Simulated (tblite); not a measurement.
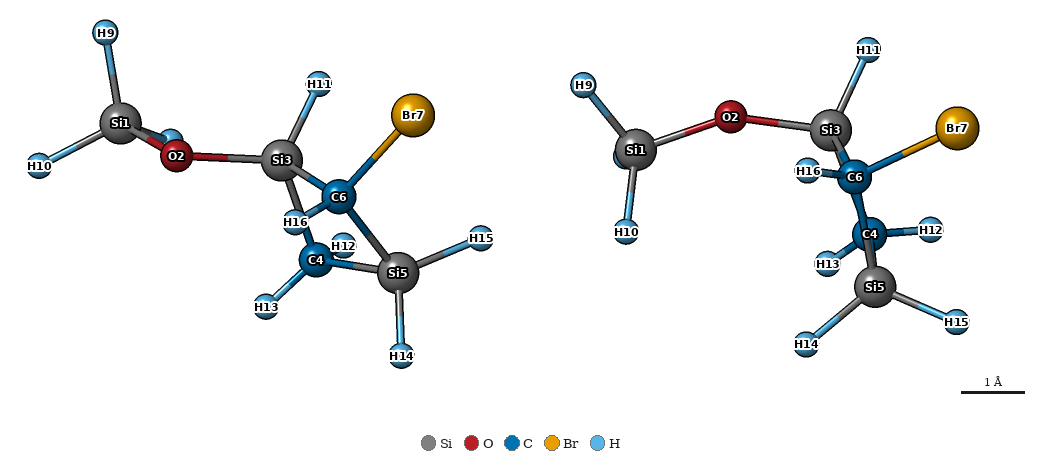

Two geometries of C$_{2}$H$_{9}$BrOSi$_{3}$, drawn at one scale. One is the start of a relaxation, the other its converged end. The picture is a ball-and-stick view, seen from a free direction.

These are results of GFN2-xTB geometry optimisation, gas phase (tblite 0.8.0), not measurements. 

Which of the two is the end point?

The right one is the relaxed one. The energy falls by 19.9 kcal/mol in 185 geometry steps. An H atom moves most after the best rigid fit: 1.86 Å. Largest moves by element: H 1.86 Å, O 1.18 Å, Si 0.76 Å, C 0.73 Å, Br 0.48 Å. Near-neighbour distances that change, for instance: Si–Si 2.851 → 3.154 Å, O–Si 1.731 → 1.624 Å, O–Si 1.705 → 1.618 Å, C–Si 1.858 → 1.931 Å. Among the angles between lasting bonds that change: Si–O–Si 112.1° → 153.2°, O–Si–H 115.2° → 104.8°, Si–C–H 110.6° → 118.6°. Among other motions, torsion angles change about O–Si by about 110°, O–Si by about 105°, C–Si by about 35°. Cost: 3 s on 1 thread of Arm Neoverse N1, on a shared host.
